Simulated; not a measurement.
Ligand exchange: C3H7Br + Si(CH3)2F2 → C2H4BrF + Si(CH3)3F

Species: C3H7Br (2-bromopropane) `CC(C)Br`, singlet; Si(CH3)2F2 (difluorodimethylsilane), singlet; C2H4BrF `CC(F)Br`, singlet; Si(CH3)3F (trimethylsilyl fluoride), singlet. The partners trade CH3 for F: C–CH3 and Si–F bonds give way to C–F and Si–CH3.

Shapes, held fixed at every level: PBE0-D4/def2-TZVP. Programs: an electronic-structure code. The zero-point and thermal change to 298 K, harmonic and unscaled (PBE0-D4/def2-TZVP), is -4.8 kJ/mol.

```tsv
level	kind	ΔH(298 K) (kJ/mol)	less CCSD(T)/def2-TZVPP
HF/def2-SVP	Hartree–Fock	+183.6	-11.6
PBE-D4/def2-TZVPP	GGA	+172.2	-23.0
B3LYP-D4/def2-TZVPP	global hybrid	+184.7	-10.5
wB97M-V/def2-TZVPP	range-separated hybrid	+186.2	-9.0
wB97X-V/def2-TZVPP	range-separated hybrid	+184.2	-11.0
MP2/def2-SVP	perturbation theory	+192.3	-2.9
CCSD/def2-SVP	coupled cluster or CI	+184.9	-10.3
CCSD(T)/def2-TZVPP	coupled cluster or CI	+195.2	0.0
```

The highest level, CCSD(T)/def2-TZVPP, gives ΔH(298 K) = +195.2 kJ/mol; the levels span +172.2 to +195.2. The column of differences is taken from that level and isn't an error. No measured value is set beside it here. Relativity is left out for Br. Outer-core shells of Br are correlated in most correlated rows, in sets that cover them unevenly.

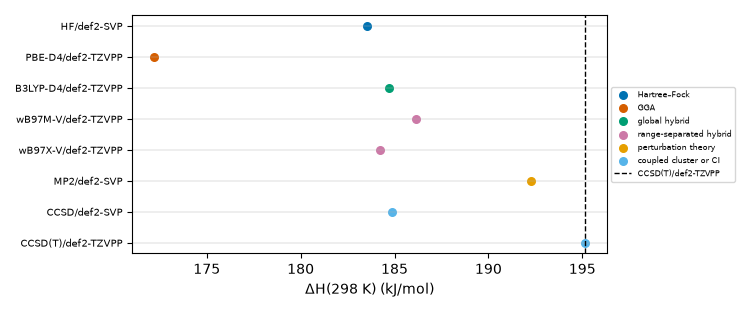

The values of the table, level by level.

Cost: 28 timed runs behind this (inputs of 8 to 14 atoms) took 2.3 s to 4.2 min of wall time each (median 7.8 s), on 2 to 4 threads of various AMD EPYC and Arm Neoverse processors (where recorded). Some hosts were shared with other jobs. The program was a development build.
